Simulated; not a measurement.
# C3H6O: vertical energies of changing the electron count, by script

What does it cost to change the electron count of C3H6O? Wanted for C3H6O: vertical energies of changing the electron count. SMILES: CC1CO1.

Computed with the Python package of the program. Level of theory: Hartree-Fock/def2-SVPD.

## 1. Starting point

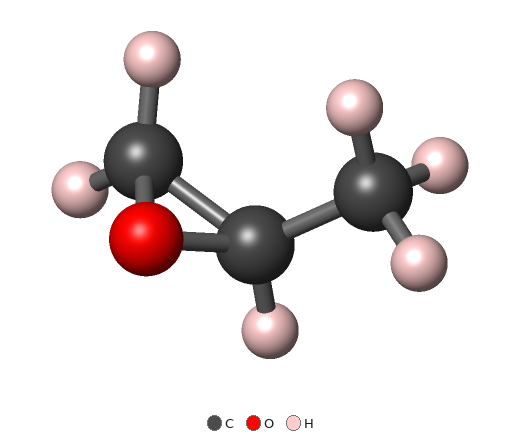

The starting structure, viewed from a chosen angle; carbon dark grey, oxygen red, hydrogen pink.

The script reads c3h6o.xyz:

```xyz
10

C    -1.18100   -0.06430    0.37140
C     0.04580    0.47560   -0.27160
C     1.33030   -0.30780   -0.28660
O     1.11190    0.77010    0.63720
H    -0.94770   -0.74160    1.19960
H    -1.79290    0.75410    0.76290
H    -1.77750   -0.61580   -0.36170
H    -0.15520    1.17910   -1.06770
H     1.33780   -1.31410    0.11250
H     2.02840   -0.13520   -1.09590
```

## 2. Script

Input file ip_c3h6o.py:

```python
"""Removing and adding an electron on C3H6O at fixed geometry."""

import logging
import sys

import dft as az

logging.basicConfig(stream=sys.stdout, format="%(levelname)s %(message)s")
logger = logging.getLogger("calc")
logger.setLevel(logging.INFO)


def total_energy(molecule, charge=0, unpaired=0):
    calc = (
        molecule.calculation()
        .basis(gaussian="def2-SVPD")
        .functional("hf")
    )
    if charge:
        calc = calc.charge(charge)
    if unpaired:
        calc = calc.spin("collinear", total=unpaired)
    return calc.run().report["free_energy_ev"]

molecule = az.Crystal.molecule_from_extxyz("c3h6o.xyz")

# total-energy differences at one geometry
parent = total_energy(molecule, 0, 0)
cation = total_energy(molecule, 1, 1)
logger.info(f"E(N)   = {parent:.5f} eV")
logger.info(f"E(N-1) = {cation:.5f} eV  (1 unpaired)")
logger.info(f"vertical ionisation energy {cation - parent:.3f} eV")
anion = total_energy(molecule, -1, 1)
logger.info(f"E(N+1) = {anion:.5f} eV  (1 unpaired)")
logger.info(f"vertical electron affinity {parent - anion:.3f} eV" + ("" if anion < parent else " (unbound in this basis)"))
logger.info(f"fundamental gap IP - EA = {cation + anion - 2 * parent:.3f} eV")
```

## 3. What the engine is handed

The package turns the script's settings into the engine's input (first run):

```yaml
crystal:
  periodic: [false, false, false]
  atoms:
    - { symbol: C, position_ang: [-1.181, -0.0643, 0.3714] }
    - { symbol: C, position_ang: [0.0458, 0.4756, -0.2716] }
    - { symbol: C, position_ang: [1.3303, -0.3078, -0.2866] }
    - { symbol: O, position_ang: [1.1119, 0.7701, 0.6372] }
    - { symbol: H, position_ang: [-0.9477, -0.7416, 1.1996] }
    - { symbol: H, position_ang: [-1.7929, 0.7541, 0.7629] }
    - { symbol: H, position_ang: [-1.7775, -0.6158, -0.3617] }
    - { symbol: H, position_ang: [-0.1552, 1.1791, -1.0677] }
    - { symbol: H, position_ang: [1.3378, -1.3141, 0.1125] }
    - { symbol: H, position_ang: [2.0284, -0.1352, -1.0959] }
basis:
  gaussian:
    orbitals: def2-SVPD
hamiltonian:
  xc: hf
```

## 4. Running it

The run is started by

```sh
$ python ip_c3h6o.py
```

The log of the run:

```text
INFO E(N)   = -5218.39444 eV
INFO E(N-1) = -5209.31753 eV  (1 unpaired)
INFO vertical ionisation energy 9.077 eV
INFO E(N+1) = -5215.72497 eV  (1 unpaired)
INFO vertical electron affinity -2.669 eV (unbound in this basis)
INFO fundamental gap IP - EA = 11.746 eV
```

Wall time 27 s (1 thread of Arm Neoverse V1, shared host); peak memory 0.42 GiB.

## 5. What changed from run to run

The engine's inputs for the other runs:

Run 2, against run 1:

```diff
@@ -18,0 +19,4 @@
+magnetization:
+  spin_polarized: true
+  initial_magnetization: 1.0
+total_charge: 1.0
```

Run 3, against run 1:

```diff
@@ -18,0 +19,4 @@
+magnetization:
+  spin_polarized: true
+  initial_magnetization: 1.0
+total_charge: -1.0
```

## 6. The engine's runs

From the records of these 3 runs:

```csv
run,system,unpaired or total moment,energy (eV),<S²>,SCF cycles,CPU time (s)
1,C3H6O,not set,-5218.3944,0.00,12,1.2
2,"C3H6O, charge +1",1,-5209.3175,0.76,50,7.9
3,"C3H6O, charge -1",1,-5215.7250,0.75,208,16
```

Totals carry meaning only in balanced differences at one level of theory.

## 7. What came out

```
                  quantity      value
vertical ionisation energy   9.077 eV
vertical electron affinity  -2.669 eV
             runs compared          3
```

In words: The ionisation energy is a difference of two total energies at the neutral geometry. The added electron isn't bound in this basis, so the negative affinity reflects the basis as much as the molecule. At this unrelaxed geometry removing an electron costs 9.08 eV and an added one is unbound in this basis (by 2.67 eV). Caveats:
- The geometry is a force-field or estimated start, not a minimum of this method, and the basis set is short of its limit. All parts are taken at fixed geometry, without zero-point energy. At an unrelaxed start these energies can be a whole eV from those at the minimum, and a small affinity can change sign.
- A negative electron affinity means that the anion is unbound here; its size hangs on the basis and tends to about zero as the basis grows, and so does its part in any gap built on it.
